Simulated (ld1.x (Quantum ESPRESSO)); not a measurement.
**A PAW potential for Pt, from input to tests**

Do these settings give a usable potential? It is generated, then checked for transferability, scattering, ghosts and hardness.

Method: ld1.x (Quantum ESPRESSO) 7.5, PBE, scalar-relativistic.

## (1) Starting point

The settings as typed:

- element: platinum (Pt, Z = 78)
- type: PAW
- frozen core: [Kr] 4d10
- valence charge: 32
- reference configuration: 4f14 5s2 5p6 5d9 6s1 6p0
- partial waves: 5s (bound): rcut 1.20, rcutus 1.50 bohr; 6s (bound): rcut 1.20, rcutus 1.50 bohr; 5p (bound): rcut 1.60, rcutus 1.75 bohr; 6p (bound, empty): rcut 1.60, rcutus 1.75 bohr; 5d (bound): rcut 1.10, rcutus 1.45 bohr; 5d channel at 3.5 Ry: rcut 1.10, rcutus 1.45 bohr; 4f (bound): rcut 0.50, rcutus 0.70 bohr; 4f channel at -0.9 Ry: rcut 0.50, rcutus 0.70 bohr
- local potential: all-electron potential smoothed inside 1.55 bohr (lloc = -1)
- core correction: Bessel-smoothed model core inside 0.70 bohr
- augmentation charge: BESSEL, radius 0.40 bohr

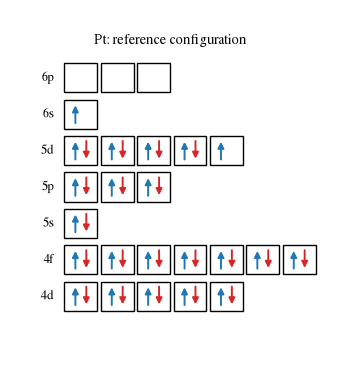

The outer shells as boxes. The arrows follow Hund's rule for the drawing; the calculation itself is spin-unpolarised.

The nodes and maxima of the atom's own shells, from an earlier all-electron run, set the scale for the radii.

All-electron outer shells of the reference configuration (PBE, scalar-relativistic, ld1.x):

```tsv
shell	level (eV)	outermost node (bohr)	outermost maximum (bohr)
4p	-519.93	0.22	0.41
4d	-306.83	0.20	0.42
5s	-101.82	0.49	0.87
4f	-70.08	–	0.38
5p	-56.02	0.53	0.98
5d	-6.14	0.57	1.26
6s	-5.66	1.14	2.38
6p	-0.84	1.36	3.69
```

## (2) The generation run

Input file Pt.in:

```
 &input
   title='Pt', zed=78., rel=1, dft='PBE', iswitch=3,
   config='[Xe] 4f14 5d9 6s1 6p0',
   nld=4, rlderiv=1.90, eminld=-9.0, emaxld=5.0, deld=0.04
 /
 &inputp
   pseudotype=3, lpaw=.true., tm=.true., lloc=-1, rcloc=1.55,
   nlcc=.true., new_core_ps=.true., rcore=0.70,
   which_augfun='BESSEL', rmatch_augfun=0.40,
   file_pseudopw='Pt.UPF', file_wfcaegen='ae.wfc', file_wfcncgen='nc.wfc', file_beta='beta', file_chi='chi', file_wfcusgen='us.wfc'
 /
8
5S  1  0   2.00   0.00  1.20  1.50  0.0
6S  2  0   1.00   0.00  1.20  1.50  0.0
5P  2  1   6.00   0.00  1.60  1.75  0.0
6P  3  1   0.00   0.00  1.60  1.75  0.0
5D  3  2   9.00   0.00  1.10  1.45  0.0
5D  3  2   0.00   3.50  1.10  1.45  0.0
4F  4  3  14.00   0.00  0.50  0.70  0.0
4F  4  3   0.00  -0.90  0.50  0.70  0.0
 &test
   configts(1)='4f14 5s2 5p6 5d9 6s1 6p0'
 /
```

Launch:

```sh
ld1.x < Pt.in > Pt.out
```

Output in Pt.out (without the banner and most projector matrices):

```text
     Program LD1 v.7.5
     --------------------------- All-electron run ----------------------------

     Pt
     scalar relativistic calculation

     atomic number is 78.00
     dft =PBE   lsd =0 sic =0 latt =0  beta=0.20 tr2=1.0E-14
     Exchange-correlation= PBE
                           (   1   4   3   4   0   0   0)
     mesh =1277 r(mesh) =  98.81913 a.u. xmin = -7.00 dx = 0.01250
     1 Ry =  13.60569312 eV, c = 137.03599908

     n l     nl                  e(Ry)          e(Ha)          e(eV)
     1 0     1S 1( 2.00)     -5765.1789     -2882.5894    -78439.2542
     2 0     2S 1( 2.00)     -1012.7710      -506.3855    -13779.4512
     2 1     2P 1( 6.00)      -877.5779      -438.7889    -11940.0552
     3 0     3S 1( 2.00)      -237.8928      -118.9464     -3236.6959
     3 1     3P 1( 6.00)      -198.5305       -99.2653     -2701.1453
     4 0     4S 1( 2.00)       -51.1201       -25.5601      -695.5248
     4 1     4P 1( 6.00)       -38.2145       -19.1072      -519.9347
     3 2     3D 1(10.00)      -155.8883       -77.9441     -2120.9682
     5 0     5S 1( 2.00)        -7.4835        -3.7418      -101.8186
     5 1     5P 1( 6.00)        -4.1173        -2.0586       -56.0182
     4 2     4D 1(10.00)       -22.5518       -11.2759      -306.8335
     4 3     4F 1(14.00)        -5.1506        -2.5753       -70.0775
     5 2     5D 1( 9.00)        -0.4514        -0.2257        -6.1410
     6 0     6S 1( 1.00)        -0.4159        -0.2080        -5.6590
     6 1     6P 1( 0.00)        -0.0618        -0.0309        -0.8404

     final scf error:  8.4E-15 reached in  33 iterations

     Etot =  -36827.040744 Ry,  -18413.520372 Ha, -501057.414987 eV

     Ekin =   41083.472486 Ry,   20541.736243 Ha,  558969.119073 eV
     Encl =  -91527.342179 Ry,  -45763.671089 Ha,-1245292.930048 eV
     Eh   =   14325.193858 Ry,    7162.596929 Ha,  194904.191556 eV
     Exc  =    -708.364909 Ry,    -354.182454 Ha,   -9637.795568 eV

     normalization and overlap integrals

     s(1S/1S) =  1.000000  <r> =   0.0171  <r2> =    0.0004  r(max) =   0.0106
     s(2S/2S) =  1.000000  <r> =   0.0723  <r2> =    0.0062  r(max) =   0.0612
     s(2P/2P) =  1.000000  <r> =   0.0652  <r2> =    0.0052  r(max) =   0.0507
     s(3S/3S) =  1.000000  <r> =   0.1871  <r2> =    0.0400  r(max) =   0.1726
     s(3P/3P) =  1.000000  <r> =   0.1882  <r2> =    0.0411  r(max) =   0.1726
     s(4S/4S) =  1.000000  <r> =   0.4150  <r2> =    0.1944  r(max) =   0.3890
     s(4P/4P) =  1.000000  <r> =   0.4419  <r2> =    0.2219  r(max) =   0.4089
     s(3D/3D) =  1.000000  <r> =   0.1704  <r2> =    0.0340  r(max) =   0.1396
     s(5S/5S) =  1.000000  <r> =   0.9525  <r2> =    1.0184  r(max) =   0.8657
     s(5P/5P) =  1.000000  <r> =   1.1047  <r2> =    1.3824  r(max) =   0.9810
     s(4D/4D) =  1.000000  <r> =   0.4682  <r2> =    0.2534  r(max) =   0.4193
     s(4F/4F) =  1.000000  <r> =   0.5162  <r2> =    0.3247  r(max) =   0.3842
     s(5D/5D) =  1.000000  <r> =   1.6991  <r2> =    3.5189  r(max) =   1.2596
     s(6S/6S) =  1.000000  <r> =   2.9330  <r2> =    9.9362  r(max) =   2.3828
     s(6P/6P) =  1.000000  <r> =   5.0579  <r2> =   31.0052  r(max) =   3.6906

     ------------------------ End of All-electron run ------------------------

     --------------------- Generating PAW atomic setup --------------------

      Generating local potential from pseudized AE potential:
      Matching radius rcloc =   1.5500

      Local pseudo, rcloc= 1.558 Estimated cut-off energy=    10.52 Ry

      Computing core charge for nlcc:

       r > 0.71 : true rho core
      Core charge pseudized with two Bessel functions
      Integrated core pseudo-charge :  22.36
      Wfc-us  5S rcutus= 1.482  Estimated cut-off energy=    25.11 Ry
      Wfc-us  6S rcutus= 1.482  Estimated cut-off energy=    49.94 Ry
      Wfc-us  5P rcutus= 1.765  Estimated cut-off energy=    27.63 Ry
      Wfc-us  6P rcutus= 1.765  Estimated cut-off energy=    50.85 Ry
      Wfc-us  5D rcutus= 1.445  Estimated cut-off energy=    53.97 Ry
      Wfc-us  5D rcutus= 1.445  Estimated cut-off energy=    68.37 Ry
      Wfc-us  4F rcutus= 0.700  Estimated cut-off energy=   324.19 Ry
      Wfc-us  4F rcutus= 0.700  Estimated cut-off energy=   367.99 Ry

     Required augmentation: BESSEL   radius:    0.400000
     Suggested rho cutoff for augmentation: 947.90 Ry

     Estimated PAW energy =-1674.342211 Ryd

     The PAW screened D coefficients
    13.56219     5.50125     0.00000     0.00000     0.00000     0.00000
     0.00000     0.00000
     5.50125     2.07250     0.00000     0.00000     0.00000     0.00000
     0.00000     0.00000
     0.00000     0.00000     0.55071     1.02157     0.00000     0.00000
     0.00000     0.00000
     0.00000     0.00000     1.02157     0.30428     0.00000     0.00000
     0.00000     0.00000
     0.00000     0.00000     0.00000     0.00000     0.22593     0.18696
     0.00000     0.00000
     0.00000     0.00000     0.00000     0.00000     0.18696     0.18220
     0.00000     0.00000
     0.00000     0.00000     0.00000     0.00000     0.00000     0.00000
   -27.09974   -13.95876
     0.00000     0.00000     0.00000     0.00000     0.00000     0.00000
   -13.95876    -7.71108

     The PAW descreened D coefficients (US)
   -20.93528    -8.71276     0.00000     0.00000     0.00000     0.00000
     0.00000     0.00000
    -8.71276    -3.84605     0.00000     0.00000     0.00000     0.00000
     0.00000     0.00000
     0.00000     0.00000     4.35635    -4.97418     0.00000     0.00000
     0.00000     0.00000
     0.00000     0.00000    -4.97418    -2.91619     0.00000     0.00000
     0.00000     0.00000
     0.00000     0.00000     0.00000     0.00000    -2.46610    -2.15197
     0.00000     0.00000
     0.00000     0.00000     0.00000     0.00000    -2.15197    -1.88474
     0.00000     0.00000
     0.00000     0.00000     0.00000     0.00000     0.00000     0.00000
   -16.37906    -7.29212
     0.00000     0.00000     0.00000     0.00000     0.00000     0.00000
    -7.29212    -3.55838

     ------------------- End of pseudopotential generation -------------------

     [... the all-electron block is printed once more ...]


     Computing logarithmic derivative in   1.89091
     Computing logarithmic derivative in   1.89091
     Computing the partial wave expansion
     R is outside the sphere for l=    0 j= 0.00
     R is outside the sphere for l=    0 j= 0.00
     R is outside the sphere for l=    1 j= 0.00
     R is outside the sphere for l=    1 j= 0.00
     R is outside the sphere for l=    2 j= 0.00
     R is outside the sphere for l=    2 j= 0.00
     R is outside the sphere for l=    3 j= 0.00
     R is outside the sphere for l=    3 j= 0.00

     ---------------------- Testing the pseudopotential ----------------------

     Pt
     scalar relativistic calculation

     atomic number is 78.00   valence charge is 32.00
     dft = SLA  PW   PBX  PBC   lsd =0 sic =0 latt =0  beta=0.20 tr2=1.0E-14
     mesh =1277 r(mesh) =  98.81913 xmin = -7.00 dx = 0.01250

     n l     nl             e AE (Ry)        e PS (Ry)    De AE-PS (Ry)
     4 3     4F   1(14.00)       -5.15060       -5.15205        0.00145
     1 0     5S   1( 2.00)       -7.48353       -7.48298       -0.00055
     2 1     5P   1( 6.00)       -4.11726       -4.11759        0.00033
     3 2     5D   1( 9.00)       -0.45135       -0.45142        0.00007
     2 0     6S   1( 1.00)       -0.41593       -0.41576       -0.00017
     3 1     6P   1( 0.00)       -0.06177       -0.06170       -0.00007

     eps = 7.6E-15  iter = 19

     Etot =  -36827.040744 Ry,  -18413.520372 Ha, -501057.414987 eV
     Etotps = -1674.342084 Ry,    -837.171042 Ha,  -22780.584581 eV

     Ekin =    1737.899611 Ry,     868.949805 Ha,   23645.328784 eV
     Encl =   -3679.443146 Ry,   -1839.721573 Ha,  -50061.374303 eV
     Ehrt =     975.562905 Ry,     487.781453 Ha,   13273.209513 eV
     Ecxc =    -708.361455 Ry,    -354.180727 Ha,   -9637.748576 eV
     (Ecc =     -99.753432 Ry,     -49.876716 Ha,   -1357.214577 eV)

     ---------------------- End of pseudopotential test ----------------------
```

It took 2.9 s on 1 thread of Neoverse-V1, shared host. This counts the later configuration tests of the new file too.

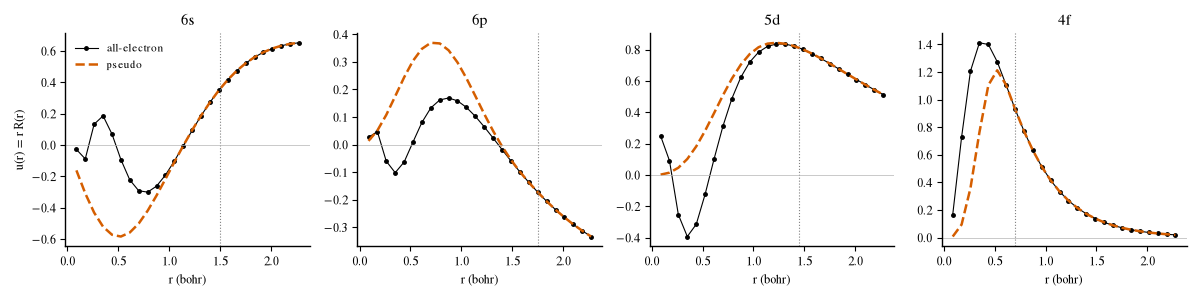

Bound waves of the atom and their pseudo partners (6s, 6p, 5d, 4f), with the matching radii dotted. The curves join 26 sampled radii, too few to resolve the innermost nodes.

## (3) Configuration tests

Input file Pt.test.in:

```
 &input
   title='Pt', zed=78., rel=1, dft='PBE', iswitch=2,
   config='[Xe] 4f14 5d9 6s1 6p0'
 /
 &test
   file_pseudo='Pt.UPF', nconf=8,
   configts(1)='4f14 5s2 5p6 5d9 6s1 6p0',
   configts(2)='4f14 5s2 5p6 5d9 6s0 6p0',
   configts(3)='4f14 5s2 5p6 5d8 6s0 6p0',
   configts(4)='4f14 5s2 5p6 5d7 6s0 6p0',
   configts(5)='4f14 5s1 5p6 5d9 6s1 6p0',
   configts(6)='4f13 5s2 5p6 5d9 6s1 6p0',
   configts(7)='4f14 5s2 5p6 5d8 6s1 6p0',
   configts(8)='4f14 5s2 5p6 5d6 6s0 6p0'
 /
```

Launch:

```sh
ld1.x < Pt.test.in > Pt.test.out
```

Pt.test.out, the pseudopotential blocks, each with the warnings that came before it:

```text
     ---------------------- Testing the pseudopotential ----------------------

     Pt
     scalar relativistic calculation

     atomic number is 78.00   valence charge is 32.00
     dft =SLA  PW   PBX  PBC   lsd =0 sic =0 latt =0  beta=0.20 tr2=1.0E-14
     mesh =1277 r(mesh) =  98.81913 xmin = -7.00 dx = 0.01250

     n l     nl             e AE (Ry)        e PS (Ry)    De AE-PS (Ry)
     4 3     4F   1(14.00)       -5.15060       -5.15205        0.00145
     1 0     5S   1( 2.00)       -7.48353       -7.48298       -0.00055
     2 1     5P   1( 6.00)       -4.11726       -4.11759        0.00033
     3 2     5D   1( 9.00)       -0.45135       -0.45142        0.00007
     2 0     6S   1( 1.00)       -0.41593       -0.41576       -0.00017
     3 1     6P   1( 0.00)       -0.06177       -0.06170       -0.00007

     eps = 7.5E-15  iter = 19

     Etot =  -36827.040744 Ry,  -18413.520372 Ha, -501057.414987 eV
     Etotps = -1674.342084 Ry,    -837.171042 Ha,  -22780.584582 eV

     Ekin =    1737.899611 Ry,     868.949805 Ha,   23645.328784 eV
     Encl =   -3679.443146 Ry,   -1839.721573 Ha,  -50061.374303 eV
     Ehrt =     975.562905 Ry,     487.781453 Ha,   13273.209512 eV
     Ecxc =    -708.361455 Ry,    -354.180727 Ha,   -9637.748576 eV
     (Ecc =     -99.753432 Ry,     -49.876716 Ha,   -1357.214577 eV)

     ---------------------- End of pseudopotential test ----------------------

     Warning: n=4, l=3 expected 0 nodes, found 1
     ---------------------- Testing the pseudopotential ----------------------

     Pt
     scalar relativistic calculation

     atomic number is 78.00   valence charge is 32.00
     dft =SLA  PW   PBX  PBC   lsd =0 sic =0 latt =0  beta=0.20 tr2=1.0E-14
     mesh =1277 r(mesh) =  98.81913 xmin = -7.00 dx = 0.01250

     n l     nl             e AE (Ry)        e PS (Ry)    De AE-PS (Ry)
     4 3     4F   1(14.00)       -5.75245       -5.78878        0.03634  !
     1 0     5S   1( 2.00)       -8.08868       -8.07884       -0.00985  !
     2 1     5P   1( 6.00)       -4.72626       -4.73633        0.01006  !
     3 2     5D   1( 9.00)       -1.05131       -1.05248        0.00117
     2 0     6S   1( 0.00)       -0.94666       -0.94251       -0.00415
     3 1     6P   1( 0.00)       -0.48931       -0.48509       -0.00422

     eps = 8.3E-15  iter = 24

     Etot =  -36826.365005 Ry,  -18413.182502 Ha, -501048.221089 eV
     Etotps = -1673.668208 Ry,    -836.834104 Ha,  -22771.416025 eV
     dEtot_ae =       0.675739 Ry
     dEtot_ps =       0.673876 Ry,   Delta E=       0.001863 Ry

     Ekin =    1735.232494 Ry,     867.616247 Ha,   23609.040809 eV
     Encl =   -3656.954583 Ry,   -1828.477291 Ha,  -49755.401818 eV
     Ehrt =     955.957996 Ry,     477.978998 Ha,   13006.471129 eV
     Ecxc =    -707.904115 Ry,    -353.952057 Ha,   -9631.526144 eV
     (Ecc =     -99.753432 Ry,     -49.876716 Ha,   -1357.214577 eV)

     ---------------------- End of pseudopotential test ----------------------

     ---------------------- Testing the pseudopotential ----------------------

     Pt
     scalar relativistic calculation

     atomic number is 78.00   valence charge is 32.00
     dft =SLA  PW   PBX  PBC   lsd =0 sic =0 latt =0  beta=0.20 tr2=1.0E-14
     mesh =1277 r(mesh) =  98.81913 xmin = -7.00 dx = 0.01250

     n l     nl             e AE (Ry)        e PS (Ry)    De AE-PS (Ry)
     4 3     4F   1(14.00)       -6.69553       -6.71948        0.02395  !
     1 0     5S   1( 2.00)       -9.02316       -9.01723       -0.00593  !
     2 1     5P   1( 6.00)       -5.64791       -5.65480        0.00688  !
     3 2     5D   1( 8.00)       -1.90197       -1.90336        0.00138
     2 0     6S   1( 0.00)       -1.62679       -1.62364       -0.00315
     3 1     6P   1( 0.00)       -1.05468       -1.05033       -0.00435

     eps = 8.1E-15  iter = 25

     Etot =  -36824.897554 Ry,  -18412.448777 Ha, -501028.255408 eV
     Etotps = -1672.199191 Ry,    -836.099596 Ha,  -22751.429040 eV
     dEtot_ae =       2.143189 Ry
     dEtot_ps =       2.142893 Ry,   Delta E=       0.000297 Ry

     Ekin =    1734.640856 Ry,     867.320428 Ha,   23600.991171 eV
     Encl =   -3627.808665 Ry,   -1813.904332 Ha,  -49358.851403 eV
     Ehrt =     928.048464 Ry,     464.024232 Ha,   12626.742604 eV
     Ecxc =    -707.079847 Ry,    -353.539924 Ha,   -9620.311412 eV
     (Ecc =     -99.753432 Ry,     -49.876716 Ha,   -1357.214577 eV)

     ---------------------- End of pseudopotential test ----------------------

     ---------------------- Testing the pseudopotential ----------------------

     Pt
     scalar relativistic calculation

     atomic number is 78.00   valence charge is 32.00
     dft =SLA  PW   PBX  PBC   lsd =0 sic =0 latt =0  beta=0.20 tr2=1.0E-14
     mesh =1277 r(mesh) =  98.81913 xmin = -7.00 dx = 0.01250

     n l     nl             e AE (Ry)        e PS (Ry)    De AE-PS (Ry)
     4 3     4F   1(14.00)       -7.76201       -7.73978       -0.02223  !
     1 0     5S   1( 2.00)      -10.07200      -10.07446        0.00246
     2 1     5P   1( 6.00)       -6.67718       -6.67112       -0.00606  !
     3 2     5D   1( 7.00)       -2.84915       -2.84718       -0.00198
     2 0     6S   1( 0.00)       -2.37844       -2.38078        0.00234
     3 1     6P   1( 0.00)       -1.70109       -1.70593        0.00484

     eps = 7.6E-15  iter = 37

     Etot =  -36822.529665 Ry,  -18411.264833 Ha, -500996.038641 eV
     Etotps = -1669.830386 Ry,    -834.915193 Ha,  -22719.199795 eV
     dEtot_ae =       4.511078 Ry
     dEtot_ps =       4.511699 Ry,   Delta E=      -0.000620 Ry

     Ekin =    1734.829806 Ry,     867.414903 Ha,   23603.561957 eV
     Encl =   -3596.657262 Ry,   -1798.328631 Ha,  -48935.014974 eV
     Ehrt =     898.166988 Ry,     449.083494 Ha,   12220.184416 eV
     Ecxc =    -706.169918 Ry,    -353.084959 Ha,   -9607.931195 eV
     (Ecc =     -99.753432 Ry,     -49.876716 Ha,   -1357.214577 eV)

     ---------------------- End of pseudopotential test ----------------------

     ---------------------- Testing the pseudopotential ----------------------

     Pt
     scalar relativistic calculation

     atomic number is 78.00   valence charge is 32.00
     dft =SLA  PW   PBX  PBC   lsd =0 sic =0 latt =0  beta=0.20 tr2=1.0E-14
     mesh =1277 r(mesh) =  98.81913 xmin = -7.00 dx = 0.01250

     n l     nl             e AE (Ry)        e PS (Ry)    De AE-PS (Ry)
     4 3     4F   1(14.00)       -6.28288       -6.37087        0.08798  !
     1 0     5S   1( 1.00)       -8.50760       -8.49713       -0.01047  !
     2 1     5P   1( 6.00)       -5.09411       -5.12314        0.02903  !
     3 2     5D   1( 9.00)       -1.29312       -1.30037        0.00724  !
     2 0     6S   1( 1.00)       -1.03932       -1.03166       -0.00766  !
     3 1     6P   1( 0.00)       -0.53956       -0.53037       -0.00919  !

     eps = 7.9E-15  iter = 32

     Etot =  -36819.066865 Ry,  -18409.533432 Ha, -500948.924835 eV
     Etotps = -1666.370697 Ry,    -833.185348 Ha,  -22672.128329 eV
     dEtot_ae =       7.973879 Ry
     dEtot_ps =       7.971388 Ry,   Delta E=       0.002492 Ry

     Ekin =    1724.794340 Ry,     862.397170 Ha,   23467.022485 eV
     Encl =   -3626.544920 Ry,   -1813.272460 Ha,  -49341.657276 eV
     Ehrt =     942.372611 Ry,     471.186305 Ha,   12821.632546 eV
     Ecxc =    -706.992727 Ry,    -353.496364 Ha,   -9619.126084 eV
     (Ecc =     -99.753432 Ry,     -49.876716 Ha,   -1357.214577 eV)

     ---------------------- End of pseudopotential test ----------------------
```

3 tests gave no usable energy difference (4f13 5s2 5p6 5d9 6s1 6p0; 4f14 5s2 5p6 5d8 6s1 6p0; 4f14 5s2 5p6 5d6 6s0 6p0); the test run stopped with "negative rho".

Energies count from the reference configuration 4f14 5s2 5p6 5d9 6s1 6p0; the error is all-electron less pseudo. A star marks tests that logged a warning.

| valence configuration | charge | ΔE all-electron (eV) | error AE − PS (meV) |
| --- | --- | --- | --- |
| 4f14 5s2 5p6 5d9 6s0 6p0 * | +1 | 9.194 | +25 |
| 4f14 5s2 5p6 5d8 6s0 6p0 | +2 | 29.160 | +4.0 |
| 4f14 5s2 5p6 5d7 6s0 6p0 | +3 | 61.376 | -8.4 |
| 4f14 5s1 5p6 5d9 6s1 6p0 | +1 | 108.490 | +34 |

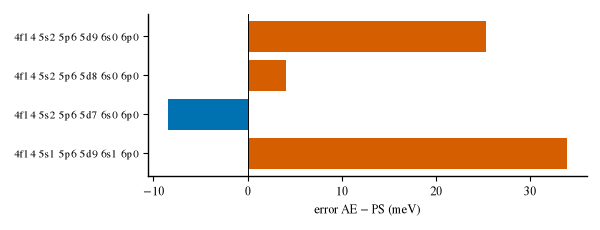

Error of the potential in each test configuration.

## (4) Logarithmic derivatives

Taken from the files of the generation run. The phase is arctan(r·u′/u) with u = r·R, unwrapped, with energies in Ry. A pole is an energy at which the radial function vanishes at the test radius. The pseudo phase is shifted by a multiple of π to meet the all-electron one at the reference energy. Levels narrower than the energy grid can be missing from the poles. Left out: s, p, where the overlap operator is not positive , so their phases aren't trusted. The last column is the largest difference on the grid between −1 and +1 Ry.

```tsv
channel	radius (bohr)	reference (Ry)	poles AE	poles PS	window around the reference with phases within 0.05 rad (Ry)	largest difference near zero (rad)
d	1.89	-0.45	1.33	1.33	the whole range	0.001
f	1.89	-5.15	-5.12	-5.12	not even at the reference energy	0.000
```

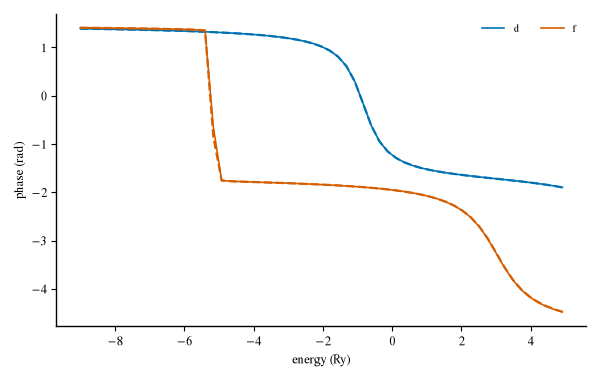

Phases by channel: all-electron solid, pseudo dashed.

## (5) Plane-wave convergence, by spherical Bessel functions

A separate test, outside the generator: the pseudo-atom's Hamiltonian at the reference potential is diagonalised in spherical Bessel functions j_l(qr) that vanish at 20 bohr, with q² up to the cutoff.

No cutoffs are read. The overlap operator is not positive in s, p (lowest eigenvalue -0.151), so the test is not defined there. The ghost test is not conclusive.

## (6) What came out

| quantity | value |
| --- | --- |
| cutoffs | not determined |
| bound ghosts | not determined |
| largest miss of a reference level | 20 meV (4f) |
| largest test error (AE − PS) | +34 meV, for 4f14 5s1 5p6 5d9 6s1 6p0 (3 tests unsolved) |
| largest phase difference near zero energy, channels read | 0.001 rad |
| lowest eigenvalue of the overlap (Bessel basis) | -0.151 (s) |

**Reading.** The overlap operator is not positive definite in s, p, so a plane-wave run would break down once the basis is large enough. By total energies transferability is fair where solved: the largest error is 34 meV on 108.5 eV, for 4f14 5s1 5p6 5d9 6s1 6p0. That test lies far up in energy; among those under 40 eV, nearer to bonding, the largest error is 25 meV. The test run broke off, so later configurations gave nothing; the verdict rests on few tests. No cutoffs are read. Ghosts could not be judged. Near zero energy the phases of the channels with partial waves that could be evaluated agree within 0.001 rad. These are tests on the free atom; a crystal test is still owed.
